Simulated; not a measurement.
**ZrTiS2: one candidate of a structure search**

Where does this trial cell of ZrTiS2 go when cell and atoms are let free?

Program: an electronic-structure code. Level of theory: DFT PBE, scalar-relativistic, plane waves, PAW. These are calculated values, not measurements.

## 1. The starting structure

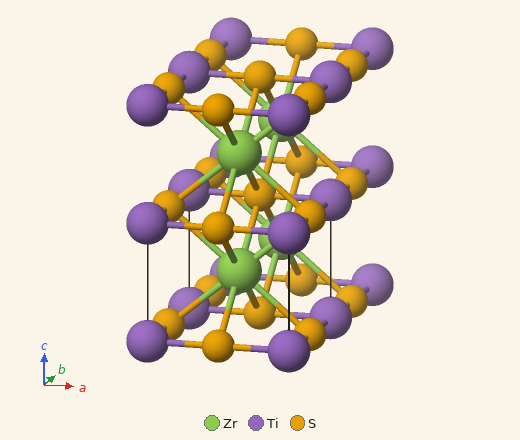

Start, viewed slightly off an axis; zirconium green, titanium purple, sulfur amber. 1×2×2 cells are drawn. Atoms on the faces are drawn again on the opposite ones.

As a file:

```cif
data_structure
_symmetry_space_group_name_H-M 'P 1'
_symmetry_Int_Tables_number 1
_cell_length_a 4.3861
_cell_length_b 4.3861
_cell_length_c 3.6140
_cell_angle_alpha 90.000
_cell_angle_beta 90.000
_cell_angle_gamma 90.000
_cell_volume 69.53
loop_
_atom_site_label
_atom_site_type_symbol
_atom_site_fract_x
_atom_site_fract_y
_atom_site_fract_z
_atom_site_occupancy
Zr1 Zr 0.50000 0.50000 0.50000 1
Ti1 Ti 0.00000 0.00000 0.00000 1
S1 S 0.00000 0.50000 0.00000 1
S2 S 0.50000 0.00000 0.00000 1
```

A structure generator made this guess: species swapped into a database cell of CaCuO2 (P4/mmm, No. 123), with Zr on the Ca sites, Ti on the Cu sites and S on the O sites. Its size is a rough estimate.

## 2. A first look at the guess

Contents of input.yaml:

```yaml
crystal:
  lattice:
    - [4.38609617, 0.0, 0.0]
    - [0.0, 4.38609617, 0.0]
    - [0.0, 0.0, 3.61399907]
  atoms:
    - { symbol: Zr, position: [0.5, 0.5, 0.5] }
    - { symbol: Ti, position: [0.0, 0.0, 0.0], spin: 1.0 }
    - { symbol: S, position: [0.0, 0.5, 0.0] }
    - { symbol: S, position: [0.5, 0.0, 0.0] }
basis:
  ecutwfc: 420
kpoints:
  mp_grid: { grid: [4, 4, 6] }
hamiltonian:
  xc: pbe
scf:
  occupations: { method: gaussian, width: 0.1 }
  lower_state_search: "off"
output:
  forces: true
  stress: true
  eigenvalues: true
  populations: true
magnetization:
  spin_polarized: true
```

Started as:

```
> dft run input.yaml --threads 1 --pin off --max-ram 2560MiB --backend cpu --events-out ev --progress --plain --runs-dir out
```

The program printed, cut to the lines that bear on the results:

```text
Warning: RAYON_NUM_THREADS=1 ignored (pool sized by the plan → 1); use --threads N
[...]
Pseudopotentials: kind: paw
Pseudopotential: Zr, paw, valence charge 12, recommended cutoff 420 eV (normal), Zr.paw
Pseudopotential: Ti, paw, valence charge 12, recommended cutoff 420 eV (normal), Ti.paw
Pseudopotential: S, paw, valence charge 6, recommended cutoff 420 eV (normal), S.paw
Functional definition: PBE
[...]
Crystal: 4 atoms, lattice volume = 69.526 Å³
Basis set: ecut = 420 eV, 1357 PW (Γ), exchange–correlation on 60×60×50 points (8 copies of the dense FFT grid, shifted against one another)
Bands: 23, of which v1, the nominal top of the filled ones, is band 18 counted from 1 (17 counted from 0)
Symmetry: 16 space group operations
Space group: P4/mmm (ITA 123), of the structure as read, at distance tolerance 4.1e-5 Å
[...]
WARN: the starting moments were not kept: the SCF closed with an absolute magnetisation of 1.5e-5 μB, where they sum to 1 μB in size (1 site). That is at most 0.1 of that sum. Measured as dr2_m measures the in/out step, that magnetisation stands 2.2e-11 eV from none, at or under the [...]
Free energy (F): -8490.940766 eV
[...]
E sigma→0 (E₀):  -8490.932398 eV
Entropy (-TS):   -0.016734 eV (-4.184 meV/atom)
Fermi energy:    13.171657 eV
[...]
--- Forces (eV/Å), atoms counted from 1 ---
  atom   1  Zr     0.00000000     0.00000000     0.00000000
  atom   2  Ti    -0.00000000    -0.00000000     0.00000000
  atom   3  S      0.00000000     0.00000000     0.00000000
  atom   4  S     -0.00000000    -0.00000000     0.00000000
[...]
--- Stress (GPa, compression-positive) ---
       21.927219       0.000000       0.000000
        0.000000      21.927219       0.000000
        0.000000       0.000000     -14.993193
  P = ⅓ Tr σ = 9.6204 GPa (96.204 kbar)
--- Band table (eV; the first three rows and the last of 48) ---
[... band rows left out ...]
[...]
--- Löwdin populations: 4 sites ---
  site symbol       q [e]    m [muB]
     0     Zr     11.5179     0.0000
     1     Ti     11.7464     0.0000
     2      S      6.1984     0.0000
     3      S      6.1984     0.0000
  spilling = 0.009414 (of n_electrons = 36.000000)
```

Wall time 12 s (1 thread of Arm Neoverse V1, shared host); peak memory 0.38 GiB.

Site by site:

| atom | Löwdin electrons |
| --- | --- |
| Zr1 | 11.52 |
| Ti2 | 11.75 |
| S3 | 6.20 |
| S4 | 6.20 |

The Löwdin counts miss 0.34 of the 36 electrons, which the atomic orbitals do not span, so they are no charges.

The probe gives pressure 9.6 GPa, largest force 0.00 eV/Å, gap on this mesh none (metal). A cheap, loose relaxation comes first.

## 3. Coarse relaxation

input.yaml, as its differences from that of step 2:

```diff
@@ -26 +26,6 @@
   spin_polarized: true
+relax:
+  adjacent_minimum: "off"
+  f_tol: 0.04
+  max_steps: 70
+  cell: { stress_tol: 0.4 }
```

Started as:

```
> dft run input.yaml --threads 1 --pin off --max-ram 2560MiB --backend cpu --events-out ev --progress --plain --runs-dir out
```

The program printed:

```text
Warning: RAYON_NUM_THREADS=1 ignored (pool sized by the plan → 1); use --threads N
Engine: dft, aarch64-unknown-linux-gnu
[... 5 set-up lines as earlier in the session ...]
  parameter kappa = 0.804
  parameter beta = 0.06672455060314922
  exchange = pbe_x(kappa = kappa, mu = beta*pi^2/3)
  correlation = pbe_c(beta = beta)
Crystal: 4 atoms, lattice volume = 69.526 Å³
Basis set: ecut = 420 eV, 1357 PW (Γ), exchange–correlation on 60×60×50 points (8 copies of the dense FFT grid, shifted against one another)
Bands: 23, of which v1, the nominal top of the filled ones, is band 18 counted from 1 (17 counted from 0)
[... 2 set-up lines as earlier in the session ...]
Magnetic group: BNS 123.339 (UNI 999), of the structure as read, at distance tolerance 4.1e-5 Å
k-points: 24 of 96
Non-local potential: Zr, projectors of the file, l = 0: 3, l = 1: 2, l = 2: 2, l = 3: 2
Non-local potential: Ti, projectors of the file, l = 0: 3, l = 1: 2, l = 2: 3, l = 3: 1
Non-local potential: S, projectors of the file, l = 0: 2, l = 1: 2, l = 2: 2
PAW form: soft (Blöchl's): semilocal exchange-correlation on the pseudo side does not see the compensation charge
PAW one-centre angular grid: Zr, 590 points (default); XC on 64 Gauss nodes
PAW one-centre angular grid: Ti, 590 points (default); XC on 64 Gauss nodes
PAW one-centre angular grid: S, 110 points (default); XC on 64 Gauss nodes
Initial density: superposition of atomic densities (chi_scale 0.1, normalization cell, long waves kept (reshape's long-wave potential 0.00 eV rms))
Starting moments: Σ|m| = 1 μB on 1 of 4 sites
Initial wavefunctions: pseudopotential atomic-orbital guess
Functional: x = pbe(κ = 0.804, μ = 0.2195149727645171), c = pbe(β = 0.06672455060314922)
SCF iter   1: F=—  HF=-8491.578400 eV  |F-HF|=—  |Δ(HF+E_count)|=         —  Δρ=4.76e-2 (↑2.23e-2 ↓4.76e-2)  dr2=6.63e0  dr2_m=1.73e-1  M=0.639 μB ∫|m|=0.669 μB  β_m=0.30  ethr=3.10e-3  ⟨swp⟩=5.1  Hψ=4935  notcnv=0
preconditioner: auto → Kerker (q_TF=auto, 2.445 Å⁻¹)  [metal: Δε(μ)=0.003 eV  Ē_g=7.176 eV  σ=0.100 eV  W_gap=0.02  n_scr=18 (ndim 8)  ℏωp=19.9 eV  f_vac=0.000  D(μ)=4.42/eV (n_scr^D=46)]
spin=Collinear: Kerker preconditioning applied to the charge; magnetization (m = ρ↑ − ρ↓) channel mixes plain (no charge-response kernel on spin).
SCF iter   2: F=—  HF=-8490.985002 eV  |F-HF|=—  |Δ(HF+E_count)|=   5.93e-1  Δρ=2.63e-2 (↑2.63e-2 ↓1.99e-2)  dr2=3.89e-1  dr2_m=2.19e-1  M=0.420 μB ∫|m|=0.445 μB  β_m=0.30  ethr=3.10e-3  ⟨swp⟩=2.7  Hψ=2139  notcnv=0  defer=19
SCF iter   3: F=—  HF=-8490.952370 eV  |F-HF|=—  |Δ(HF+E_count)|=   3.26e-2  Δρ=1.82e-2 (↑1.82e-2 ↓1.68e-2)  dr2=2.35e-1  dr2_m=1.34e-1  M=0.361 μB ∫|m|=0.385 μB  β_m=0.30  ethr=1.08e-3  ⟨swp⟩=2.1  Hψ=1298  notcnv=0  defer=21
SCF iter   4: F=—  HF=-8490.900597 eV  |F-HF|=—  |Δ(HF+E_count)|=   5.18e-2  Δρ=1.22e-2 (↑1.22e-2 ↓1.15e-2)  dr2=9.52e-3  dr2_m=8.75e-2  M=0.298 μB ∫|m|=0.319 μB  β_m=0.30  ethr=6.52e-4  ⟨swp⟩=2.0  Hψ=1903  notcnv=0  defer=20
SCF iter   5: F=—  HF=-8490.913445 eV  |F-HF|=—  |Δ(HF+E_count)|=   1.28e-2  Δρ=9.93e-3 (↑9.93e-3 ↓9.13e-3)  dr2=3.31e-3  dr2_m=5.71e-2  M=0.246 μB ∫|m|=0.268 μB  β_m=0.30  ethr=2.65e-5  ⟨swp⟩=1.4  Hψ=1469  notcnv=0  defer=23
SCF iter   6: F=—  HF=-8490.922298 eV  |F-HF|=—  |Δ(HF+E_count)|=   8.85e-3  Δρ=7.66e-3 (↑7.52e-3 ↓7.66e-3)  dr2=5.16e-4  dr2_m=3.66e-2  M=0.207 μB ∫|m|=0.227 μB  β_m=0.30  ethr=9.20e-6  ⟨swp⟩=2.1  Hψ=1440  notcnv=0  defer=23
SCF iter   7: F=—  HF=-8490.928257 eV  |F-HF|=—  |Δ(HF+E_count)|=   5.96e-3  Δρ=6.16e-3 (↑6.04e-3 ↓6.16e-3)  dr2=1.03e-4  dr2_m=2.37e-2  M=0.176 μB ∫|m|=0.194 μB  β_m=0.30  ethr=1.43e-6  ⟨swp⟩=2.1  Hψ=1754  notcnv=0  defer=23
Mixer restart at iter 7: flushing history
spin-set hold released at iteration 7 (site moments contracting): the magnetisation degrees of freedom join the quasi-Newton model from the next iteration; the mixer history was flushed
SCF iter   8: F=—  HF=-8490.932222 eV  |F-HF|=—  |Δ(HF+E_count)|=   3.97e-3  Δρ=4.93e-3 (↑4.93e-3 ↓4.93e-3)  dr2=6.77e-5  dr2_m=1.55e-2  M=0.150 μB ∫|m|=0.166 μB  β_m=0.52  ethr=2.85e-7  ⟨swp⟩=2.1  Hψ=1926  notcnv=0  defer=23
SCF iter   9: F=—  HF=-8490.940060 eV  |F-HF|=—  |Δ(HF+E_count)|=   7.84e-3  Δρ=1.24e-3 (↑8.79e-4 ↓1.24e-3)  dr2=2.29e-4  dr2_m=7.05e-4  M=0.061 μB ∫|m|=0.066 μB  β_m=0.67  ethr=1.88e-7  ⟨swp⟩=3.0  Hψ=2377  notcnv=0  defer=24
SCF iter  10: F=—  HF=-8490.940665 eV  |F-HF|=—  |Δ(HF+E_count)|=   6.05e-4  Δρ=3.13e-4 (↑3.13e-4 ↓2.60e-4)  dr2=1.40e-4  dr2_m=3.51e-5  M=0.033 μB ∫|m|=0.035 μB  β_m=0.70  ethr=1.88e-7  ⟨swp⟩=2.4  Hψ=2060  notcnv=0  defer=26
SCF iter  11: F=—  HF=-8490.940735 eV  |F-HF|=—  |Δ(HF+E_count)|=   7.00e-5  Δρ=1.90e-4 (↑1.56e-4 ↓1.90e-4)  dr2=5.47e-6  dr2_m=1.86e-5  M=0.027 μB ∫|m|=0.028 μB  β_m=0.85  ethr=1.88e-7  ⟨swp⟩=2.0  Hψ=1694  notcnv=0  defer=26
SCF iter  12: F=—  HF=-8490.940745 eV  |F-HF|=—  |Δ(HF+E_count)|=   1.02e-5  Δρ=7.51e-5 (↑7.14e-5 ↓7.51e-5)  dr2=9.68e-8  dr2_m=3.40e-6  M=0.013 μB ∫|m|=0.014 μB  β_m=0.93  ethr=1.52e-8  ⟨swp⟩=2.6  Hψ=2052  notcnv=0  defer=26
SCF iter  13: F=—  HF=-8490.940764 eV  |F-HF|=—  |Δ(HF+E_count)|=   1.86e-5  Δρ=2.99e-5 (↑2.99e-5 ↓2.88e-5)  dr2=1.29e-7  dr2_m=5.19e-7  M=0.003 μB ∫|m|=0.004 μB  β_m=0.96  ethr=2.69e-10  ⟨swp⟩=8.6  Hψ=6176  notcnv=0
iter 14 did not close the SCF: its close was put off for a magnetic moment that had not settled (scf_convergence_deferred on its scf_iter line)
SCF iter  14: F=-8490.940766 eV  HF=-8490.940765 eV  |F-HF|=7.34e-8  |Δ(HF+E_count)|=   1.82e-6  Δρ=1.07e-5 (↑1.07e-5 ↓1.05e-5)  dr2=4.26e-8  dr2_m=6.28e-8  M=0.001 μB ∫|m|=0.001 μB  β_m=0.98  ethr=2.69e-10  ⟨swp⟩=3.1  Hψ=4638  notcnv=0
iter 15 did not close the SCF: its close was put off for a magnetic moment that had not settled (scf_convergence_deferred on its scf_iter line)
SCF iter  15: F=-8490.940766 eV  HF=-8490.940766 eV  |F-HF|=1.11e-8  |Δ(HF+E_count)|=   2.16e-7  Δρ=4.44e-6 (↑3.99e-6 ↓4.44e-6)  dr2=6.05e-9  dr2_m=9.93e-9  M=0.000 μB ∫|m|=0.000 μB  β_m=0.99  ethr=1.18e-10  ⟨swp⟩=2.1  Hψ=4146  notcnv=0
iter 16 did not close the SCF: its close was put off for a magnetic moment that had not settled (scf_convergence_deferred on its scf_iter line)
SCF iter  16: F=-8490.940766 eV  HF=-8490.940766 eV  |F-HF|=1.73e-10  |Δ(HF+E_count)|=   3.10e-8  Δρ=1.23e-6 (↑9.71e-7 ↓1.23e-6)  dr2=1.06e-9  dr2_m=5.26e-10  M=0.000 μB ∫|m|=0.000 μB  β_m=1.00  ethr=1.68e-11  ⟨swp⟩=1.3  Hψ=3316  notcnv=0
SCF iter  17: F=-8490.940766 eV  HF=-8490.940766 eV  |F-HF|=0.00e0  |Δ(HF+E_count)|=   1.44e-9  Δρ=2.27e-7 (↑2.27e-7 ↓1.59e-7)  dr2=3.44e-11  dr2_m=1.66e-11  M=0.000 μB ∫|m|=0.000 μB  ethr=2.95e-12  ⟨swp⟩=1.0  Hψ=3208  notcnv=0
WARN: the starting moments were not kept: the SCF closed with an absolute magnetisation of 1.5e-5 μB, where they sum to 1 μB in size (1 site). That is at most 0.1 of that sum. Measured as dr2_m measures the in/out step, that magnetisation stands 2.2e-11 eV from none, at or under the dr2_threshold of 1.0e-7 eV: it is no larger than a step whose dr2_m would equal this threshold. The system may hold no moment; this SCF shows only that its start led to no more than that. To try another start: raise the starting moments (crystal.atoms[].spin, magnetization.per_species, magnetization.initial_magnetization, or on a non-collinear deck that types none of these the spinor_matrix: blocks that start its atoms; where the total moment is fixed, keep their sum and leave initial_magnetization as it is; typed ones take the place of any that the run laid by itself, positive ones on a crystal's lanthanoids without a Hubbard term where scf.initial_density.shell_occupations: [] is typed) or, if the notice of its spin-set hold's release reads "site moments contracting" or "site moments show no strong build", lengthen the hold (scf.mixing.spin_hold: { on: { confirm: 4 } }). Each may lead to a state that holds a moment. A second SCF, from the converged charge density, with the starting moments and any scf.initial_density.shell_occupations laid on it anew, would have followed, and was not run: the deck does not ask for one (magnetization.retry_lost_moments is false, the default). To let it run, set magnetization.retry_lost_moments: true and run the deck again, where that key's refused combinations let it; where memory then withholds it, that run's warning says so.
SCF 1 converged in 17 iterations: F = -8490.940766 eV  dr2 = 3.44e-11
relax step   1: F+E_penalty+E_count = -8490.94076568 eV  Δ(F+E_penalty+E_count) = +0.000e0 eV  max|allowed force component| = 1.282e-28 eV/Å  Δτ_max = 0.0000 Å  P = +9.620 GPa  Ω = 69.526 Å³  (17 SCF iters, dr2 threshold 1.00e-7 eV, accepted)
[... 27 lines left out ...]
relax step   2: F+E_penalty+E_count = -8491.64523040 eV  Δ(F+E_penalty+E_count) = -7.045e-1 eV  max|allowed force component| = 1.716e-28 eV/Å  Δτ_max = 0.0000 Å  P = +3.110 GPa  Ω = 70.316 Å³  energy of the carried Pulay correction = -1.880e-4 eV  (12 SCF iters, dr2 threshold 4.00e-7 eV, accepted)
[... 21 lines left out ...]
relax step   3: F+E_penalty+E_count = -8491.96266950 eV  Δ(F+E_penalty+E_count) = -3.174e-1 eV  max|allowed force component| = 4.536e-30 eV/Å  Δτ_max = 0.0000 Å  P = +1.744 GPa  Ω = 69.137 Å³  energy of the carried Pulay correction = -1.187e-4 eV  (10 SCF iters, dr2 threshold 4.00e-7 eV, accepted)
[... 22 lines left out ...]
relax step   4: F+E_penalty+E_count = -8491.98914947 eV  Δ(F+E_penalty+E_count) = -2.648e-2 eV  max|allowed force component| = 2.021e-29 eV/Å  Δτ_max = 0.0000 Å  P = -3.015 GPa  Ω = 71.048 Å³  energy of the carried Pulay correction = -4.033e-4 eV  (10 SCF iters, dr2 threshold 4.00e-7 eV, accepted)
[... 18 lines left out ...]
relax step   5: F+E_penalty+E_count = -8492.01020732 eV  Δ(F+E_penalty+E_count) = -2.106e-2 eV  max|allowed force component| = 5.285e-29 eV/Å  Δτ_max = 0.0000 Å  P = +0.705 GPa  Ω = 68.901 Å³  energy of the carried Pulay correction = -1.307e-4 eV  (9 SCF iters, dr2 threshold 4.00e-7 eV, accepted)
[... 20 lines left out ...]
relax step   6: F+E_penalty+E_count = -8492.01197763 eV  Δ(F+E_penalty+E_count) = -1.770e-3 eV  max|allowed force component| = 8.993e-29 eV/Å  Δτ_max = 0.0000 Å  P = +0.018 GPa  Ω = 69.376 Å³  energy of the carried Pulay correction = -1.853e-4 eV  (9 SCF iters, dr2 threshold 4.00e-7 eV, accepted)
[... 12 lines left out ...]
relax step   7: F+E_penalty+E_count = -8492.01273612 eV  Δ(F+E_penalty+E_count) = -7.585e-4 eV  max|allowed force component| = 5.916e-29 eV/Å  Δτ_max = 0.0000 Å  P = +0.036 GPa  Ω = 69.376 Å³  stress off target by 4.38e-2 GPa  SCF on the basis re-selected at this cell (its energy is not comparable with the rows above)  (5 SCF iters)
basis re-selected at this cell: Δ(F+E_penalty+E_count) = -7.585e-4 eV, ΔP = +0.018 GPa vs the last step (what re-selecting the basis moved, of the pressure what is left beyond the Pulay correction that the steps carried, after the strain that the cell walked since its last selection, with what the two solves' SCF thresholds leave and, on support functions, any second-order correction that the steps lacked; it is no measure of the basis error at this ecutwfc). The dense FFT grid was sized anew with the basis: this SCF ran on 32×32×24 points, the steps before it on 30×30×25, so part of this shift can come from that change (see relax.cell in the input reference). This SCF's stress stands 4.38e-2 GPa from its target on what of the cell is left free (relax.cell.stress_tol is 4.00e-1 GPa) and its largest allowed force component is 5.92e-29 eV/Å (relax.f_tol is 4.00e-2 eV/Å): within both
SCF converged after 5 iterations
Magnetization: -0.0000 μB (18.0000 up, 18.0000 down)
Absolute magnetization: 0.0000 μB (∫|ρ↑−ρ↓|, with the PAW one-centre terms)
Spin contamination: 0.0000 ħ² per cell (⟨S²⟩ above its minimum at these occupations)
Per-site moments (μB) at R_I (Å): [(-3.0201613619157547e-7, 1.1653290651117059), (-1.3139132119623417e-6, 0.9616606239164318), (3.624781129229181e-8, 0.9616606239164318), (3.624781144696397e-8, 0.9616606239164318)]
Free energy (F): -8492.012736 eV
Harris-Foulkes:  -8492.012736 eV  (|F-HF|=7.64e-11)
Internal energy: -8491.998981 eV  (E = F + TS)
E sigma→0 (E₀):  -8492.005858 eV
Entropy (-TS):   -0.013755 eV (-3.439 meV/atom)
Fermi energy:    13.151836 eV
--- Per-component energies (eV) ---
  E_band       = -229.095015
  E_kinetic    = 825.248579
  E_local      = -1721.913081  (includes V_loc(G=0)·N_el)
  E_nonlocal   = 144.900484
  E_hartree    = 638.121982
  E_xc         = -456.322851
  E_vxc        = -491.957419  (∫ρ·V_xc dr)
  E_paw        = -5202.700484  (= ΣΔE_a)
  E_vpaw       = -261.617300  (= ΣTr[D̂ρ^β])
  E_aug_tail   = 0.000142  (compensation charges beyond the density's cutoff)
  E_ewald      = -2719.333752
  E_smearing   = -0.013755  (= −TS)
  E_closure    = -0.000000  (closes the sum)
  Σ components = -8492.012736   (vs F -8492.012736, Δ=0.00e0)
--- Forces (eV/Å), atoms counted from 1 ---
  atom   1  Zr    -0.00000000    -0.00000000    -0.00000000
  atom   2  Ti     0.00000000     0.00000000     0.00000000
  atom   3  S     -0.00000000     0.00000000     0.00000000
  atom   4  S      0.00000000    -0.00000000    -0.00000000
  max |Σ_I F_I| component: 6.63e-29 eV/Å
--- Stress (GPa, compression-positive) ---
        0.032747       0.000000      -0.000000
        0.000000       0.032747       0.000000
       -0.000000       0.000000       0.043804
  P = ⅓ Tr σ = 0.0364 GPa (0.364 kbar)
--- Band table (eV; the first three rows and the last of 48) ---
  k-point 0 ↑: bands = ["-44.0223", "-36.8869", "-20.4942", "-20.4942", "-19.9862", "-14.9437", "-14.9437", "-14.5880", "-2.2891", "-0.9572", "7.3974", "7.3974", "10.3235", "10.3235", "10.4545", "11.0153", "11.0627", "11.9303", "12.1150", "13.2061", "13.7535", "13.7535", "15.0244"]
  k-point 1 ↑: bands = ["-44.0192", "-36.8746", "-20.4904", "-20.4904", "-20.0214", "-14.9261", "-14.9261", "-14.7318", "-2.0336", "-0.7575", "7.2977", "7.2977", "8.9488", "10.1861", "10.2452", "10.2452", "11.2725", "11.8044", "13.1167", "13.4829", "13.4829", "13.9303", "14.9657"]
  k-point 2 ↑: bands = ["-44.0130", "-36.8499", "-20.4828", "-20.4828", "-20.0911", "-15.0088", "-14.8904", "-14.8904", "-1.4487", "-0.2940", "6.8976", "7.0384", "7.0384", "8.1566", "10.3340", "10.3340", "11.9613", "12.6929", "12.6929", "14.1235", "14.3067", "14.4103", "14.5891"]
  k-point 23 ↓: bands = ["-44.0095", "-36.8369", "-20.4893", "-20.4893", "-20.1250", "-15.1293", "-14.8860", "-14.8860", "-0.4194", "-0.4194", "6.8381", "7.0107", "7.2027", "7.2027", "8.4751", "11.1280", "11.5474", "13.2912", "13.3679", "13.3679", "13.4113", "14.5745", "14.5745"]
--- Relaxed structure (6 steps of the walk, 6 accepted, 1 SCFs on fresh bases) ---
  F+E_penalty+E_count = -8492.01273612 eV   max|allowed force component| = 5.916e-29 eV/Å   (the final SCF, on the basis selected at the relaxed cell)
  cell:  # Å, volume = 69.3755 Å³
    - [4.662596964443306, -1.2069197506524259e-33, 0.0]
    - [-1.2069197506524259e-33, 4.662596964443306, 0.0]
    - [0.0, 0.0, 3.1911748809720417]
  atoms:
    - { symbol: Zr, position: [0.49999999999999994, 0.49999999999999994, 0.5] }
    - { symbol: Ti, position: [1.7527506822491214e-34, 5.49516819401162e-35, 0.0] }
    - { symbol: S, position: [-7.68272968771043e-34, 0.49999999999999994, 0.0] }
    - { symbol: S, position: [0.49999999999999994, -1.0913151036878333e-35, 0.0] }
--- Löwdin populations: 4 sites ---
  site symbol       q [e]    m [muB]
     0     Zr     11.5390    -0.0000
     1     Ti     11.6153    -0.0000
     2      S      6.2717     0.0000
     3      S      6.2717     0.0000
  spilling = 0.008396 (of n_electrons = 36.000000)
```

It took 57 s on 1 thread of Arm Neoverse V1, shared host; peak memory 0.4 GiB.

The steps of the relaxation:

| step | energy from step 1 (eV/cell) | largest force component (eV/Å) | pressure (GPa) | volume (Å³) |
| --- | --- | --- | --- | --- |
| 1 | 0.0000 | 0.0000 | 9.62 | 69.53 |
| 2 | -0.7045 | 0.0000 | 3.11 | 70.32 |
| 3 | -1.0219 | 0.0000 | 1.74 | 69.14 |
| 4 | -1.0484 | 0.0000 | -3.02 | 71.05 |
| 5 | -1.0694 | 0.0000 | 0.70 | 68.90 |
| 6 | -1.0712 | 0.0000 | 0.02 | 69.38 |
| 7 | -1.0720 | 0.0000 | 0.04 | 69.38 |

Step 1 is the start. Step 7 repeats the geometry before it on a plane-wave basis chosen anew for that cell, so its energy need not be comparable with the rows above.

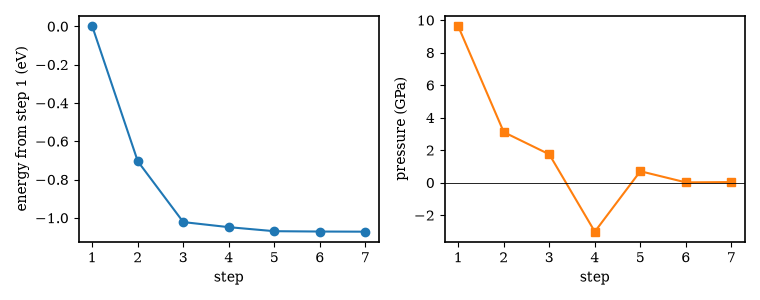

Energy and pressure along the relaxation.

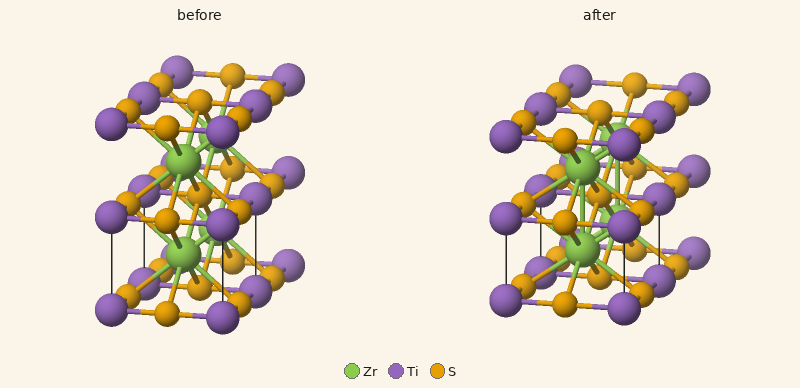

Before and after, at one scale.

|  | before | after | change |
| --- | --- | --- | --- |
| a (Å) | 4.386 | 4.663 | +6.3 % |
| b (Å) | 4.386 | 4.663 | +6.3 % |
| c (Å) | 3.614 | 3.191 | -11.7 % |
| volume (Å³/atom) | 17.38 | 17.34 | -0.2 % |
| shortest distance (Å) | 2.193 | 2.331 | +6.3 % |
| space group (0.01 Å) | P4/mmm | P4/mmm | same |

Forces and stress were held to the start's 16 operations: a distortion of lower symmetry was not tested.

Per atom:

| atom | Löwdin electrons |
| --- | --- |
| Zr1 | 11.54 |
| Ti2 | 11.62 |
| S3 | 6.27 |
| S4 | 6.27 |

The Löwdin counts miss 0.30 of the 36 electrons, which the atomic orbitals do not span, so they are no charges.

(Part 1 of 2 ends here.)
